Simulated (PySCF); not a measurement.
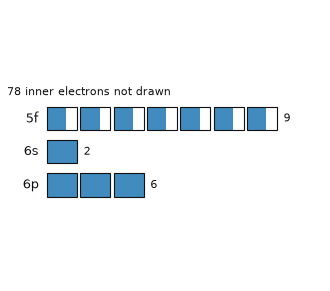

Figure 1. The outer shells of the nominal configuration: a box for each of the 2l + 1 orbitals, shaded by the share of the shell that is filled, with the electron count at the right.

# Atomic calculation for Cf³⁺

- system: Cf³⁺, configuration 1s2 2s2 2p6 3s2 3p6 3d10 4s2 4p6 4d10 4f14 5s2 5p6 5d10 5f9 6s2 6p6, multiplicity 6.
- method: unrestricted B97-3, cc-pVDZ-X2C, spin-free X2C-1e, Gaussian nucleus (PySCF)

Input:
```python
from pyscf import gto, scf, dft, mp, cc
import basis_set_exchange as bse
mol = gto.M(atom="Cf 0 0 0", charge=3, spin=5, symmetry="D2h",
            basis=gto.basis.parse(bse.get_basis("cc-pVDZ-X2C", elements=["Cf"], fmt="nwchem")),
            nucmod="G")
mf = dft.UKS(mol, xc="HYB_GGA_XC_B97_3").sfx2c1e()
mf.irrep_nelec = {'Ag': (12, 12), 'B1g': (3, 3), 'B2g': (3, 3), 'B3g': (3, 3), 'Au': (2, 1), 'B1u': (9, 7), 'B2u': (9, 9), 'B3u': (9, 7)}
mf.kernel()
```

The script is an equivalent of what the driver set up; the driver started from orbitals of its own, so the log can be shorter than this script's would be, and it computed the properties (radii, ⟨L²⟩, response) afterwards. It held the occupations shell by shell, which the script's counts by irreducible representation don't always enforce.

The program's output (extracts):
```
damping factor = 0
level_shift factor = 0
DIIS = <class 'pyscf.scf.diis.CDIIS'>
diis_start_cycle = 1
diis_space = 10
diis_damp = 0
SCF conv_tol = 1e-09
SCF conv_tol_grad = None
number electrons alpha = 50  beta = 45
XC functionals = HYB_GGA_XC_B97_3
    T. W. Keal and D. J. Tozer.,  J. Chem. Phys. 123, 121103 (2005)
cycle= 1 E= -32942.9015601474  delta_E= -0.0126  |g|= 0.0486  |ddm|= 0.185
cycle= 2 E= -32942.9015964567  delta_E= -3.63e-05  |g|= 0.04  |ddm|= 0.0671
cycle= 3 E= -32942.9018034098  delta_E= -0.000207  |g|= 0.00799  |ddm|= 0.0315
cycle= 4 E= -32942.9018128812  delta_E= -9.47e-06  |g|= 0.000178  |ddm|= 0.00656
cycle= 5 E= -32942.9018128961  delta_E= -1.49e-08  |g|= 1.51e-05  |ddm|= 0.000499
cycle= 6 E= -32942.9018128963  delta_E= -1.75e-10  |g|= 1.58e-06  |ddm|= 2.4e-05
converged SCF energy = -32942.9018128963  <S^2> = 8.7528243  2S+1 = 6.0009414
```

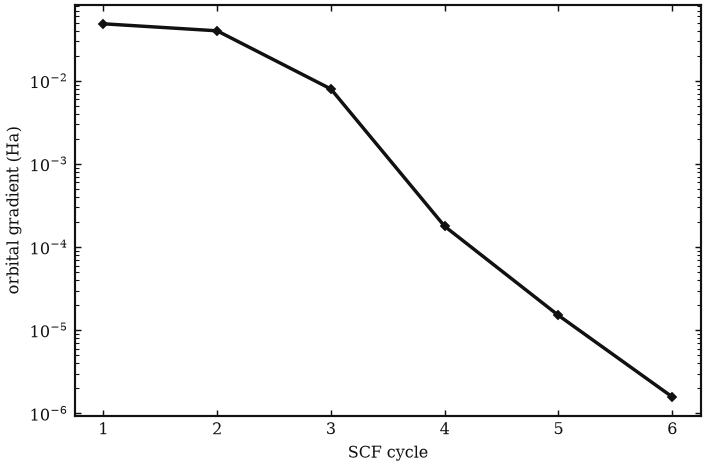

Figure 2. Convergence: orbital gradient against the SCF cycle. The residual falls at every step. It goes from 0.049 to 1.6×10⁻⁶ in 6 steps.

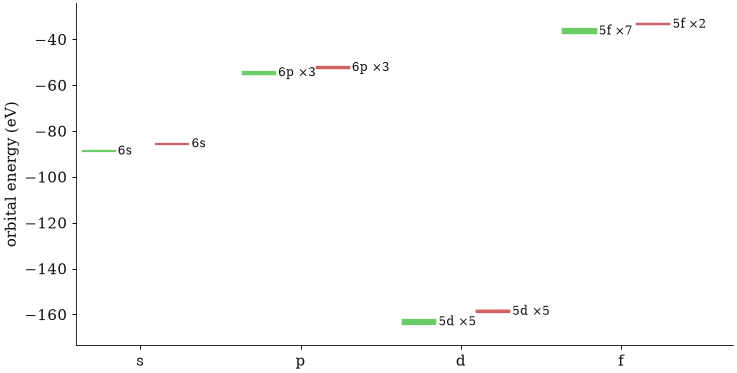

Figure 3. Orbital energies of the mean field, from the top down to −164.4 eV, by angular momentum, α spin at the left of each column and β at the right; ×n counts the orbitals under one label. The highest filled orbital is 5f β at −33.3 eV, the lowest empty one f β at −28.0 eV.

Summary:

| quantity | value |
| --- | --- |
| outcome | converged |
| total energy | −32942.9018 hartree |
| ⟨S²⟩ | 8.753 |
| ⟨L²⟩ | 24.01 |
| SCF iterations | 6 |
| hardware | 1 CPU thread, shared host |
| CPU time | 6.6 s (integrals apart) |

Remarks:

⟨L²⟩ departs from that of the intended term, so the determinant mixes terms.
